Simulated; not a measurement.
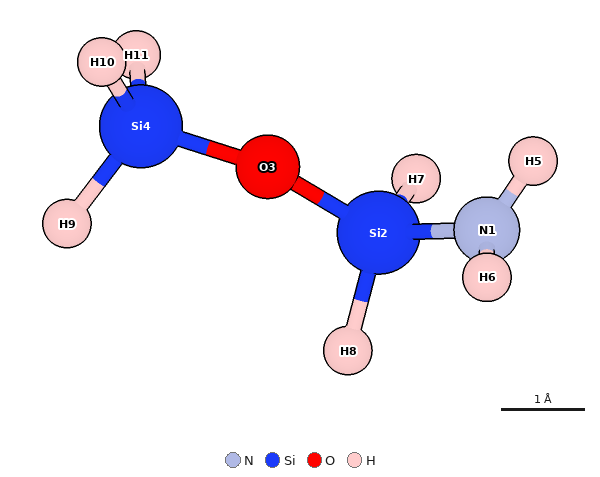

Fig. 1: The input geometry (ball-and-stick view, seen at an oblique angle; atoms are numbered from 1 in the order of the input). Bond lengths as drawn: H–N 1.01 Å, H–Si 1.48 to 1.49 Å, N–Si 1.70 Å and O–Si 1.63 to 1.64 Å.

Geometry relaxation of Si₂NH₇O

System: Si₂NH₇O, SMILES N[SiH2]O[SiH3].
Method: wB97X/3-21G, RKS.

The geometry comes from this level: PBE0-D4/def2-TZVP. Figures and captions count atoms from 1; the log counts them from 0 in places.

**Input file**
```yaml
crystal:
  periodic: [false, false, false]
  atoms:
    - {symbol: N, position_ang: [-0.459800, 2.295200, -0.214000]}
    - {symbol: Si, position_ang: [-0.842100, 0.638200, -0.257900]}
    - {symbol: O, position_ang: [0.410500, -0.352500, 0.113900]}
    - {symbol: Si, position_ang: [0.970400, -1.866600, 0.338500]}
    - {symbol: H, position_ang: [-0.352100, 2.783700, 0.659400]}
    - {symbol: H, position_ang: [0.078500, 2.726700, -0.947100]}
    - {symbol: H, position_ang: [-1.915700, 0.400600, 0.738100]}
    - {symbol: H, position_ang: [-1.276400, 0.316400, -1.639400]}
    - {symbol: H, position_ang: [0.835800, -2.663000, -0.910300]}
    - {symbol: H, position_ang: [2.403200, -1.788500, 0.716900]}
    - {symbol: H, position_ang: [0.213100, -2.547100, 1.422700]}
basis:
  gaussian: {orbitals: 3-21G.json}
hamiltonian: {xc: {name: wB97X}}
relax: {}
```

Machine: 1 thread of Arm Neoverse N1, 60 GiB of memory available, shared host.

Run as:
```bash
dft run molecule.yaml --threads 1 --pin off --max-ram 2610MiB --events-out events.jsonl --progress --plain --runs-dir runs
```

**The program's output**
```
The last accepted step is kept in runs//last_step.txt (removed where the run ends without a failure and the disk answers)
Functional definition: wB97X
  name "wB97X"
  parameter omega = 0.3/bohr
  parameter cx = 0.157706
  parameter cx1 = 0.726479
  parameter cx2 = 1.04760
  parameter cx3 = -5.70635
  parameter cx4 = 13.2794
  parameter css1 = -4.33879
  parameter css2 = 18.2308
  parameter css3 = -31.7430
  parameter css4 = 17.2901
  parameter cos1 = 2.37031
  parameter cos2 = -11.3995
  parameter cos3 = 6.58405
  parameter cos4 = -3.78132
  exchange = spin_sum(e_x_unif_sr(omega)*poly(b97_u_x, 1 - cx, cx1, cx2, cx3, cx4)) + cx*exact_x_sr(omega)
      + exact_x_lr(omega)
  correlation = spin_sum(e_c_pw_same_spin*poly(b97_u_same, 1, css1, css2, css3, css4))
      + integral(e_c_pw_opposite_spin*poly(b97_u_opposite, 1, cos1, cos2, cos3, cos4))
684 factors; integrals over basis functions are off by at most 3.1e-4 eV
291 factors; integrals over basis functions are off by at most 3.3e-7 eV
mean field evaluation 1: about -19298.5601 eV, gradient 5.3e1 eV
mean field evaluation 2: about -19298.5851 eV, gradient 5.4e1 eV
mean field evaluation 4: about -19303.3760 eV, gradient 2.1e0 eV
mean field evaluation 8: about -19303.4276 eV, gradient 4.6e-2 eV
mean field -19303.42758996 eV, -709.3878795977 hartree, gradient 5.3e-5 eV, S^2 0.000000; 0 other end points of the search recorded, 0 dependent functions left out
the calculation of the forces begins
reference -19303.42756149 eV, -709.3878785517 hartree; 25, 25 occupied and 33, 33 virtual orbitals, 684 factors
relax step   1: F+E_penalty+E_count = -19303.42758996 eV  Δ(F+E_penalty+E_count) = +0.000e0 eV  max|allowed force component| = 1.009e0 eV/Å  Δτ_max = 0.0000 Å  (23 SCF iters, accepted)
these checks for a lower state are left out or cut short: starts, cluster_reference, orbital_swaps, neighbouring_geometries, increment
684 factors; integrals over basis functions are off by at most 3.1e-4 eV
291 factors; integrals over basis functions are off by at most 3.3e-7 eV
mean field evaluation 16: about -19303.4614 eV, gradient 4.0e0 eV
mean field -19303.54193582 eV, -709.3920817306 hartree, gradient 2.1e-5 eV, S^2 0.000000; 0 other end points of the search recorded, 0 dependent functions left out
[... from here on the field's lines of each further geometry are left out, up to the last ...]
relax step   2: F+E_penalty+E_count = -19303.54193582 eV  Δ(F+E_penalty+E_count) = -1.143e-1 eV  max|allowed force component| = 6.250e-1 eV/Å  Δτ_max = 0.0910 Å  (29 SCF iters, accepted)
relax step   3: F+E_penalty+E_count = -19303.56765618 eV  Δ(F+E_penalty+E_count) = -2.572e-2 eV  max|allowed force component| = 2.220e-1 eV/Å  Δτ_max = 0.0416 Å  (29 SCF iters, accepted)
relax step   4: F+E_penalty+E_count = -19303.60086303 eV  Δ(F+E_penalty+E_count) = -3.321e-2 eV  max|allowed force component| = 2.240e-1 eV/Å  Δτ_max = 0.2000 Å  (28 SCF iters, accepted)
relax step   5: F+E_penalty+E_count = -19303.61821391 eV  Δ(F+E_penalty+E_count) = -1.735e-2 eV  max|allowed force component| = 7.300e-2 eV/Å  Δτ_max = 0.1634 Å  (29 SCF iters, accepted)
relax step   6: F+E_penalty+E_count = -19303.62164966 eV  Δ(F+E_penalty+E_count) = -3.436e-3 eV  max|allowed force component| = 2.857e-2 eV/Å  Δτ_max = 0.0695 Å  (29 SCF iters, accepted)
relax step   7: F+E_penalty+E_count = -19303.62182232 eV  Δ(F+E_penalty+E_count) = -1.727e-4 eV  max|allowed force component| = 9.416e-2 eV/Å  Δτ_max = 0.0842 Å  (29 SCF iters, accepted)
relax step   8: F+E_penalty+E_count = -19303.62166602 eV  Δ(F+E_penalty+E_count) = +1.563e-4 eV  max|allowed force component| = 7.810e-2 eV/Å  Δτ_max = 0.0136 Å  (29 SCF iters, rejected (line search))
relax step   9: F+E_penalty+E_count = -19303.62249514 eV  Δ(F+E_penalty+E_count) = -6.728e-4 eV  max|allowed force component| = 2.647e-2 eV/Å  Δτ_max = 0.0066 Å  (24 SCF iters, accepted)
the calculation of the forces begins
reference -19303.62253424 eV, -709.3950436681 hartree; 25, 25 occupied and 33, 33 virtual orbitals, 684 factors
relax step  10: F+E_penalty+E_count = -19303.62256326 eV  Δ(F+E_penalty+E_count) = -6.812e-5 eV  max|allowed force component| = 2.765e-3 eV/Å  Δτ_max = 0.0058 Å  (23 SCF iters, accepted)
```

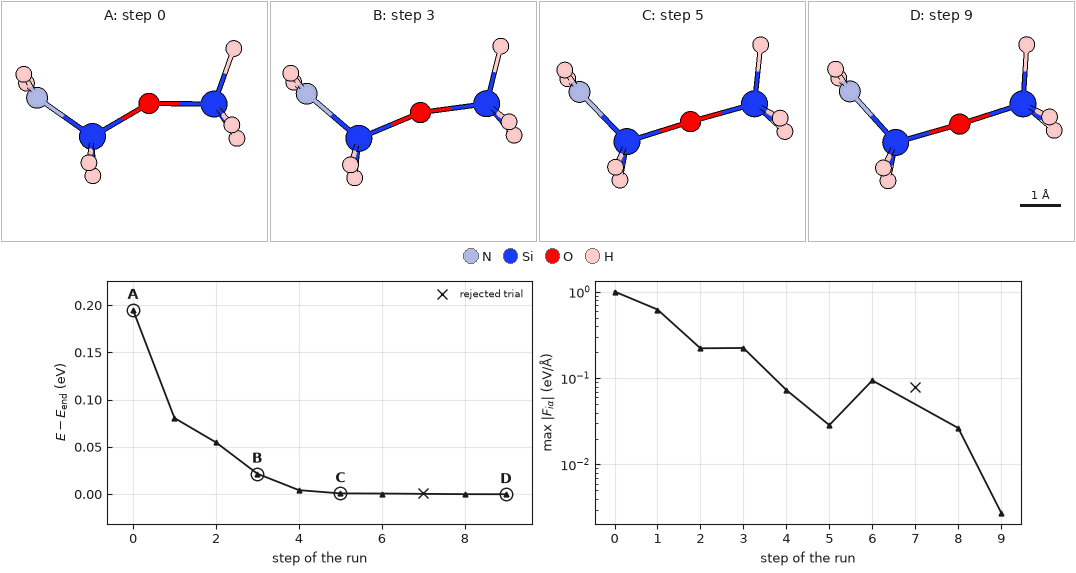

Fig. 2: Frames of the relaxation (ball-and-stick view, seen on its broad side) above the curves, on which the letters mark them (the first geometry is step 0 here and step 1 in the log).

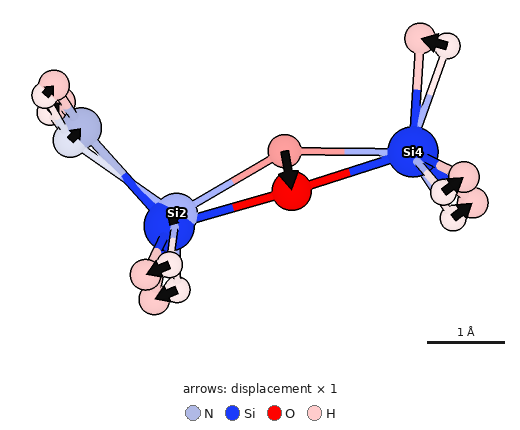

Fig. 3: Start (faint) and end (solid) with the displacements as black arrows, at true length (ball-and-stick view, seen on its broad side). The two geometries are laid on each other by the best rigid fit. The atom that moves furthest after the best rigid fit is O3 (0.53 Å). By element the largest moves are O 0.53 Å, H 0.37 Å, N 0.21 Å, Si 0.18 Å. Among the contacts that change: O3–Si4 1.630 → 1.662 Å, N1–Si2 1.701 → 1.732 Å, Si2–O3 1.640 → 1.665 Å, Si4–H10 1.484 → 1.498 Å. Among the angles that change: Si2–O3–Si4 148.8° → 178.2°, O3–Si4–H10 108.5° → 111.2°, H5–N1–H6 111.5° → 113.8°. The energy falls by 0.195 eV in 9 geometry steps. The largest force component goes from 1 to 0.0028 eV/Å. The line search rejected the trial step at point 7 (counted from 0) and went back. (Atoms are counted from 1 in the order of the input.)

```
684 factors; integrals over basis functions are off by at most 3.0e-4 eV
291 factors; integrals over basis functions are off by at most 3.3e-7 eV
mean field -19303.62256326 eV, -709.3950447345 hartree, gradient 8.1e-6 eV, S^2 0.000000; 1 other end points of the search recorded, 0 dependent functions left out
the calculation of the forces begins
reference -19303.62253424 eV, -709.3950436681 hartree; 25, 25 occupied and 33, 33 virtual orbitals, 684 factors
Total energy: -19303.62253424 eV, -709.3950436681 hartree
Atom 0 at    -0.262753     2.224139    -0.159654 Å, force    -0.001039    -0.001506    -0.000065 eV/Å
Atom 1 at    -1.009602     0.667942    -0.302300 Å, force     0.001270     0.002765     0.000132 eV/Å
Atom 2 at    -0.028785    -0.638667     0.017836 Å, force    -0.001161    -0.000128    -0.000428 eV/Å
Atom 3 at     0.990734    -1.910081     0.346383 Å, force     0.001576    -0.002311     0.000575 eV/Å
Atom 4 at    -0.196356     2.722562     0.717505 Å, force    -0.000578     0.001070    -0.000156 eV/Å
Atom 5 at     0.251102     2.657569    -0.914856 Å, force    -0.000676     0.001143    -0.000402 eV/Å
Atom 6 at    -2.144849     0.640379     0.668847 Å, force     0.000144     0.000154     0.000234 eV/Å
Atom 7 at    -1.493973     0.545786    -1.710546 Å, force     0.000117     0.000216    -0.000122 eV/Å
Atom 8 at     1.108045    -2.823036    -0.835347 Å, force    -0.000048    -0.000452    -0.000095 eV/Å
Atom 9 at     2.365901    -1.425527     0.690587 Å, force     0.000515    -0.000528     0.000263 eV/Å
Atom 10 at     0.485936    -2.717966     1.502346 Å, force    -0.000120    -0.000422     0.000063 eV/Å
Dipole moment:     0.176139     0.258235     0.037860 e Å
```

**Trajectory as extended XYZ (Å, eV, eV/Å), 10 frames, from step=1 to step=10**
```
11
Properties=species:S:1:pos:R:3:forces:R:3 step=1 energy=-19303.42759
N    -0.4598    2.2952   -0.2140    0.4638   0.7412   0.0910
Si   -0.8421    0.6382   -0.2579   -0.8855  -0.0029  -0.2451
O     0.4105   -0.3525    0.1139    0.1183   0.4744   0.0026
Si    0.9704   -1.8666    0.3385    0.7586  -1.0091   0.2476
H    -0.3521    2.7837    0.6594   -0.1667   0.2194   0.2856
H     0.0785    2.7267   -0.9471   -0.0009   0.1932  -0.3382
H    -1.9157    0.4006    0.7381   -0.2500  -0.0095   0.1244
H    -1.2764    0.3164   -1.6394   -0.1557  -0.0200  -0.2303
H     0.8358   -2.6630   -0.9103    0.0041  -0.2290  -0.1579
H     2.4032   -1.7885    0.7169    0.1960  -0.1451   0.0601
H     0.2131   -2.5471    1.4227   -0.0820  -0.2127   0.1603
11
Properties=species:S:1:pos:R:3:forces:R:3 step=2 energy=-19303.54194
N    -0.4338    2.3282   -0.2086    0.3249   0.5251   0.0705
Si   -0.8360    0.6566   -0.2572   -0.4461   0.1830  -0.1295
O     0.4122   -0.3716    0.1150   -0.0255   0.0943  -0.0149
Si    0.9921   -1.9021    0.3455    0.3969  -0.6250   0.1359
H    -0.4028    2.8593    0.6567   -0.0803  -0.1040  -0.1435
H     0.0356    2.8010   -0.9754   -0.1418  -0.0945   0.0892
H    -1.9373    0.4323    0.7282   -0.0294   0.0117   0.0405
H    -1.3000    0.3484   -1.6440   -0.0046   0.0082  -0.0498
H     0.8608   -2.7315   -0.8951    0.0041  -0.0114  -0.0520
H     2.4338   -1.8616    0.7284    0.0248   0.0196   0.0057
H     0.2408   -2.6159    1.4274   -0.0231  -0.0070   0.0479
11
Properties=species:S:1:pos:R:3:forces:R:3 step=3 energy=-19303.56766
N    -0.4067    2.3406   -0.2020    0.0490   0.2220   0.0090
Si   -0.8427    0.6678   -0.2594    0.0873   0.0660   0.0203
O     0.3959   -0.3991    0.1117   -0.1948  -0.0680  -0.0483
Si    1.0035   -1.9377    0.3501    0.0853  -0.0094   0.0232
H    -0.4293    2.8908    0.6508    0.0029  -0.1412  -0.1307
H     0.0112    2.8320   -0.9857   -0.0635  -0.1300   0.1206
H    -1.9480    0.4623    0.7308    0.0169   0.0153  -0.0160
H    -1.3073    0.3776   -1.6536    0.0075   0.0157   0.0210
H     0.8833   -2.7659   -0.8967    0.0060   0.0051   0.0291
H     2.4469   -1.8756    0.7323   -0.0167   0.0222  -0.0053
H     0.2586   -2.6496    1.4425    0.0200   0.0022  -0.0229
11
Properties=species:S:1:pos:R:3:forces:R:3 step=4 energy=-19303.60086
N    -0.3620    2.3212   -0.1894   -0.0146  -0.2240   0.0023
Si   -0.9067    0.6808   -0.2769   -0.0021  -0.0553   0.0013
O     0.2262   -0.4974    0.0723   -0.0271  -0.1162  -0.0006
Si    1.0099   -1.9473    0.3523   -0.0933   0.1735  -0.0334
H    -0.3524    2.8392    0.6770    0.0487   0.1019   0.0032
H     0.0938    2.7790   -0.9652    0.0440   0.1007   0.0168
H    -2.0296    0.5517    0.7029    0.0103  -0.0126   0.0117
H    -1.3867    0.4646   -1.6768    0.0155  -0.0144  -0.0042
H     0.9776   -2.8218   -0.8644    0.0114   0.0078  -0.0112
H     2.4398   -1.7191    0.7228    0.0026   0.0304  -0.0008
H     0.3557   -2.7077    1.4661    0.0047   0.0082   0.0147
11
Properties=species:S:1:pos:R:3:forces:R:3 step=5 energy=-19303.61821
N    -0.3111    2.2752   -0.1740    0.0366   0.0088   0.0095
Si   -0.9626    0.6753   -0.2912    0.0474  -0.0650   0.0153
O     0.0870   -0.5771    0.0410   -0.0664   0.0730  -0.0196
Si    0.9985   -1.9323    0.3491    0.0196  -0.0089   0.0040
H    -0.2688    2.7896    0.6960   -0.0068  -0.0239  -0.0093
H     0.1754    2.7284   -0.9364   -0.0107  -0.0239   0.0063
H    -2.0881    0.5939    0.6882   -0.0188   0.0166  -0.0010
H    -1.4401    0.5040   -1.6965   -0.0163   0.0165  -0.0100
H     1.0472   -2.8316   -0.8493    0.0055   0.0042   0.0096
H     2.4043   -1.5622    0.7061   -0.0008  -0.0010   0.0009
H     0.4237   -2.7201    1.4877    0.0106   0.0037  -0.0056
11
Properties=species:S:1:pos:R:3:forces:R:3 step=6 energy=-19303.62165
N    -0.2869    2.2497   -0.1668    0.0152  -0.0159   0.0046
Si   -0.9868    0.6710   -0.2969    0.0057   0.0022   0.0021
O     0.0271   -0.6094    0.0290   -0.0196   0.0286  -0.0077
Si    0.9964   -1.9215    0.3480   -0.0070  -0.0081   0.0013
H    -0.2331    2.7555    0.7070    0.0017   0.0004  -0.0001
H     0.2137    2.6921   -0.9257    0.0009   0.0004   0.0011
H    -2.1187    0.6208    0.6769   -0.0079  -0.0042   0.0065
H    -1.4696    0.5290   -1.7035   -0.0032  -0.0059  -0.0096
H     1.0786   -2.8289   -0.8407    0.0068  -0.0039  -0.0085
H     2.3878   -1.4951    0.6991    0.0058   0.0105   0.0001
H     0.4568   -2.7202    1.4944    0.0016  -0.0040   0.0102
11
Properties=species:S:1:pos:R:3:forces:R:3 step=7 energy=-19303.62182
N    -0.2580    2.2243   -0.1583   -0.0379  -0.0438  -0.0125
Si   -1.0122    0.6703   -0.3030    0.0130  -0.0071   0.0049
O    -0.0369   -0.6403    0.0166    0.0532  -0.0893   0.0236
Si    0.9859   -1.9117    0.3463    0.0232   0.0942  -0.0141
H    -0.1916    2.7217    0.7196    0.0028   0.0009  -0.0107
H     0.2576    2.6560   -0.9136   -0.0045   0.0005   0.0131
H    -2.1482    0.6385    0.6676    0.0027   0.0290  -0.0060
H    -1.4965    0.5422   -1.7111   -0.0009   0.0314   0.0033
H     1.1152   -2.8221   -0.8366   -0.0268  -0.0039   0.0118
H     2.3598   -1.4167    0.6861   -0.0136  -0.0144   0.0072
H     0.4903   -2.7191    1.5072   -0.0111   0.0025  -0.0205
11
Properties=species:S:1:pos:R:3:forces:R:3 step=8 energy=-19303.62167 accepted=F
N    -0.2590    2.2186   -0.1584   -0.0105  -0.0053  -0.0035
Si   -1.0149    0.6655   -0.3035    0.0451   0.0493   0.0083
O    -0.0376   -0.6444    0.0154    0.0240  -0.0213   0.0018
Si    0.9953   -1.9068    0.3454   -0.0781   0.0036   0.0061
H    -0.1910    2.7169    0.7190   -0.0045  -0.0102  -0.0050
H     0.2567    2.6517   -0.9129   -0.0081  -0.0112   0.0041
H    -2.1488    0.6460    0.6701    0.0034  -0.0123  -0.0133
H    -1.4964    0.5507   -1.7137   -0.0061  -0.0097   0.0129
H     1.1054   -2.8275   -0.8321    0.0404   0.0295   0.0035
H     2.3662   -1.4073    0.6935   -0.0297  -0.0294  -0.0246
H     0.4896   -2.7202    1.4981    0.0241   0.0170   0.0098
11
Properties=species:S:1:pos:R:3:forces:R:3 step=9 energy=-19303.62249
N    -0.2612    2.2226   -0.1592   -0.0027  -0.0193  -0.0010
Si   -1.0115    0.6672   -0.3028    0.0052   0.0265   0.0016
O    -0.0335   -0.6419    0.0172   -0.0097   0.0061  -0.0021
Si    0.9900   -1.9101    0.3466    0.0164   0.0020  -0.0011
H    -0.1936    2.7203    0.7184   -0.0024  -0.0014  -0.0016
H     0.2549    2.6548   -0.9136   -0.0036  -0.0014   0.0008
H    -2.1480    0.6433    0.6672    0.0056  -0.0053   0.0013
H    -1.4971    0.5482   -1.7110    0.0057  -0.0055   0.0019
H     1.1120   -2.8225   -0.8353   -0.0071  -0.0010   0.0059
H     2.3644   -1.4206    0.6889   -0.0068  -0.0021   0.0022
H     0.4891   -2.7182    1.5045   -0.0005   0.0014  -0.0078
11
Properties=species:S:1:pos:R:3:forces:R:3 step=10 energy=-19303.62256
N    -0.2628    2.2241   -0.1597   -0.0010  -0.0015  -0.0001
Si   -1.0096    0.6679   -0.3023    0.0013   0.0028   0.0001
O    -0.0288   -0.6387    0.0178   -0.0012  -0.0001  -0.0004
Si    0.9907   -1.9101    0.3464    0.0016  -0.0023   0.0006
H    -0.1964    2.7226    0.7175   -0.0006   0.0011  -0.0002
H     0.2511    2.6576   -0.9149   -0.0007   0.0011  -0.0004
H    -2.1448    0.6404    0.6688    0.0001   0.0002   0.0002
H    -1.4940    0.5458   -1.7105    0.0001   0.0002  -0.0001
H     1.1080   -2.8230   -0.8353    0.0000  -0.0005  -0.0001
H     2.3659   -1.4255    0.6906    0.0005  -0.0005   0.0003
H     0.4859   -2.7180    1.5023   -0.0001  -0.0004   0.0001
```

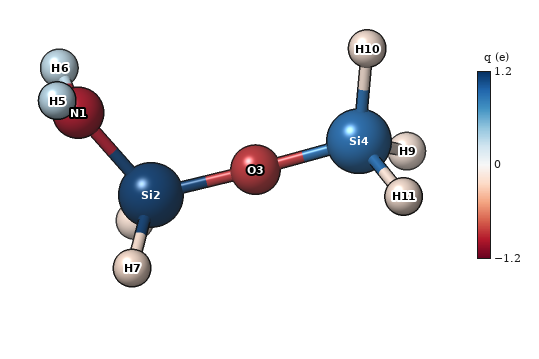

Fig. 4: Mulliken charges, as the colour of each atom (ball-and-stick view, seen at a tilt; atoms are numbered from 1 in the order of the input). By element: N −0.97, Si +0.92 to +1.15, O −0.86 and H −0.19 to +0.32 e.

**Summary**

```json
{"quantity": "outcome", "value": "converged"}
{"quantity": "total energy", "value": "−709.395044 hartree"}
{"quantity": "basis functions", "value": "58"}
{"quantity": "largest force", "value": "0.003 eV/Å"}
{"quantity": "SCF solution under orbital rotations", "value": "stable"}
{"quantity": "dipole moment", "value": "1.51 D"}
{"quantity": "wall time", "value": "1.8 min"}
{"quantity": "peak memory", "value": "0.19 GiB"}
```
